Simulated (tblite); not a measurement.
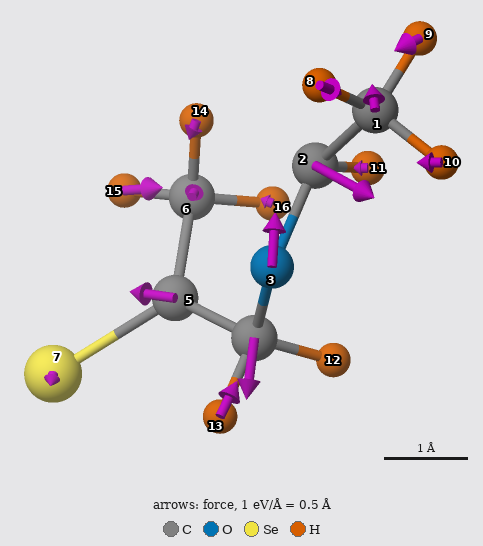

Starting geometry of C$_{5}$H$_{9}$OSe (multiplicity 2) with the computed forces as purple arrows. A ball-and-stick model, seen from a free direction.

Computed with GFN2-xTB geometry optimisation, gas phase in tblite. 

What follows when this structure is relaxed?

It isn't relaxed: the largest force vector, on a C atom, is 2.25 eV/Å. The final displacements have little in common with the starting forces (cosine between the two patterns 0.21). After 86 geometry steps the energy has fallen by 69.1 kJ/mol. The Se atom moves most after the best rigid fit: 0.89 Å. By element the largest moves are Se 0.89 Å, H 0.87 Å, C 0.58 Å, O 0.29 Å. Near-neighbour distances that change, for instance: C–O 1.386 → 1.321 Å, C–O 1.384 → 1.435 Å, C–C 1.526 → 1.481 Å, C–H 1.129 → 1.086 Å. Among the angles between lasting bonds that change: O–C–C 114.9° → 104.5°, C–C–H 110.5° → 120.7°, C–C–C 123.8° → 113.9°. Among other motions, groups turn about C–O by about 20°.

The GFN2-xTB geometry optimisation behind this (16 atoms in its input) took 0.46 s on one thread of Arm Neoverse V2, with a peak memory of 0.18 GiB. The host was shared, so the time is rough.
